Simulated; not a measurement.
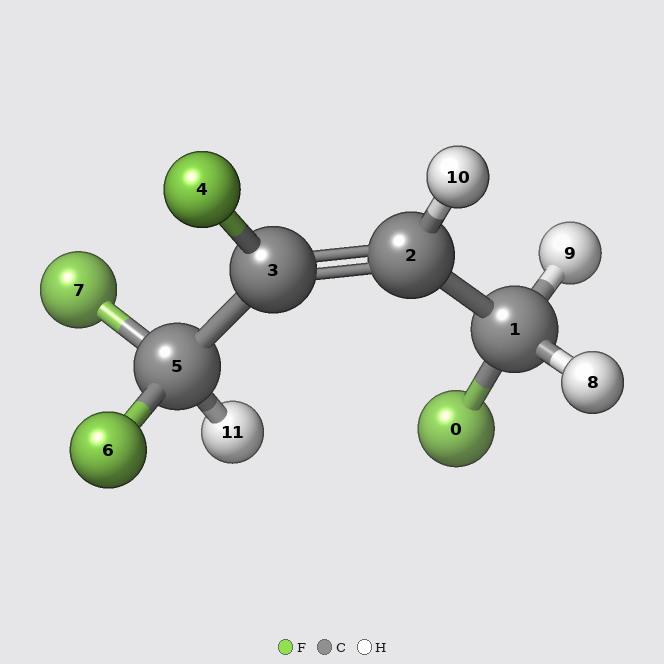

The picture shows the input geometry. Atoms are numbered from 0, in the order of the input.

Input:

```yaml
crystal:
  periodic: [false, false, false]
  atoms:
    - {symbol: F, position_ang: [-0.356797, -0.396021, -1.875388]}
    - {symbol: C, position_ang: [-0.970004, -1.108932, -0.869136]}
    - {symbol: C, position_ang: [-0.581022, -0.683740, 0.498873]}
    - {symbol: C, position_ang: [0.252562, 0.262896, 0.896714]}
    - {symbol: F, position_ang: [0.437750, 0.457692, 2.207374]}
    - {symbol: C, position_ang: [1.073352, 1.213001, 0.083040]}
    - {symbol: F, position_ang: [0.732753, 2.487243, 0.400625]}
    - {symbol: F, position_ang: [2.383377, 1.060234, 0.399765]}
    - {symbol: H, position_ang: [-2.053094, -0.998296, -0.996321]}
    - {symbol: H, position_ang: [-0.720846, -2.166710, -1.012290]}
    - {symbol: H, position_ang: [-1.068222, -1.250299, 1.288416]}
    - {symbol: H, position_ang: [0.946990, 1.067733, -0.987571]}
basis:
  gaussian: {orbitals: "6-31G*"}
hamiltonian: {xc: {name: BLYP}, dispersion: d4}
md: {timestep: 1 fs, n_steps: 50, ensemble: nvt_langevin, temperature: 700, initial_velocities: maxwell_boltzmann, friction: 0.01, seed: 468}
```

Command:

```sh
dft run in.yaml --threads 4 --pin off --events-out ev --progress --plain --max-ram 11315MiB
```

Result (its end):

```
mean field -15075.48772775 eV, -554.0139554623 hartree, gradient 1.9e-5 eV, S^2 0.000000; 1 other end points of the search recorded, 0 dependent functions left out
the calculation of the forces begins
reference -15075.48795866 eV, -554.0139639481 hartree; 32, 32 occupied and 96, 96 virtual orbitals, 1340 factors
md step    50: t =    50.00 fs  T =   463.6 K  F+E_penalty+E_count = -15076.00062681 eV  E_kin = 0.719089 eV  (53 SCF iters, 3 dispersion substeps)
Total energy: -15076.00085772 eV, -554.0328126409 hartree
Atom 0 at    -0.600391    -0.474162    -2.014438 Å, force     0.445605     1.011463    -0.223840 eV/Å
Atom 1 at    -1.163010    -0.920681    -0.827592 Å, force    -0.161965     0.708934     0.565854 eV/Å
Atom 2 at    -0.595637    -0.451455     0.492438 Å, force    -0.417329    -2.133084    -0.737457 eV/Å
Atom 3 at     0.333473     0.365435     0.918022 Å, force    -0.018538     0.837404    -0.950078 eV/Å
Atom 4 at     0.509130     0.527778     2.203212 Å, force     0.612841     0.072214     2.655871 eV/Å
Atom 5 at     1.131225     1.263475     0.121018 Å, force     1.188708     2.488326     0.236267 eV/Å
Atom 6 at     0.942394     2.636498     0.582896 Å, force     0.062807    -1.584659    -0.579065 eV/Å
Atom 7 at     2.498269     1.007186     0.333492 Å, force    -0.823522     0.032442    -0.535002 eV/Å
Atom 8 at    -2.205144    -0.530892    -0.719777 Å, force    -0.071271    -0.705286    -0.707862 eV/Å
Atom 9 at    -1.062465    -2.000577    -0.925258 Å, force    -0.605713    -0.562620     0.517949 eV/Å
Atom 10 at    -0.947241    -1.086185     1.294731 Å, force    -0.721664    -0.205168     0.382178 eV/Å
Atom 11 at     0.806764     1.220607    -0.915333 Å, force     0.510041     0.040034    -0.624814 eV/Å
Dipole moment:    -0.476720    -0.498654    -0.091872 e Å
```

The calculation finished and met its thresholds.
